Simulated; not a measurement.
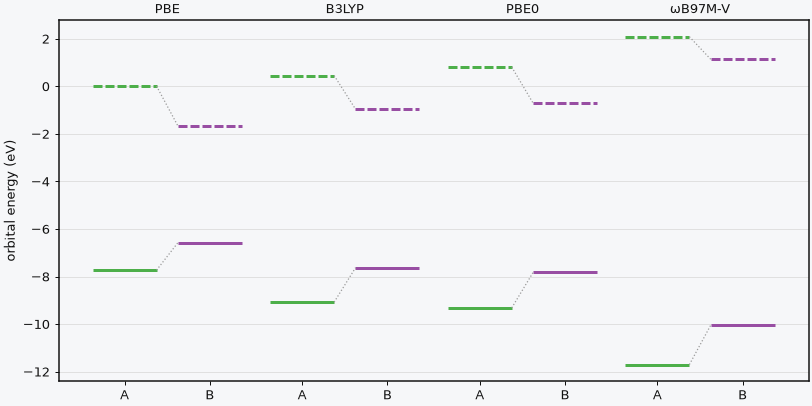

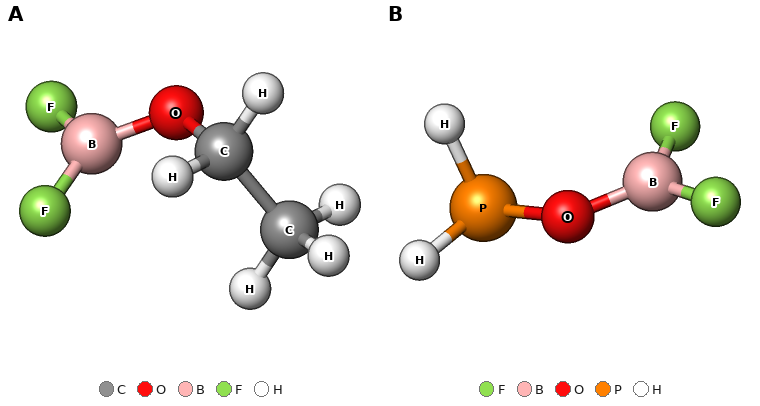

One change: A, C₂H₅BF₂O (SMILES CCOB(F)F), becomes B, BPH₂OF₂ (SMILES FB(F)OP). C₂H₅ on O is replaced by PH₂. HOMO (solid) and LUMO (dashed) computed in def2-TZVPP at PBE0-D4/def2-TZVP geometries, both minima by their frequencies, gas phase. Empty levels above zero depend strongly on the basis.

Question: What does the change do to HOMO and LUMO?

Answer: PBE: the HOMO rises by 1.15 eV, the LUMO falls by 1.67 eV, and the separation goes from 7.74 to 4.91 eV. B3LYP: the HOMO rises by 1.44 eV, the LUMO falls by 1.41 eV, and the separation goes from 9.53 to 6.68 eV. PBE0: the HOMO rises by 1.49 eV, the LUMO falls by 1.51 eV, and the separation goes from 10.13 to 7.12 eV. ωB97M-V: the HOMO rises by 1.66 eV, the LUMO falls by 0.95 eV, and the separation goes from 13.79 to 11.19 eV.

Question: Do the functionals agree on the effect?

Answer: They agree on the direction for both levels; the HOMO shift lies between 1.15 and 1.66 eV and the LUMO shift between −1.67 and −0.95 eV, while the separations themselves differ by up to 6.3 eV between functionals.

Note: one conformer of each flexible molecule.
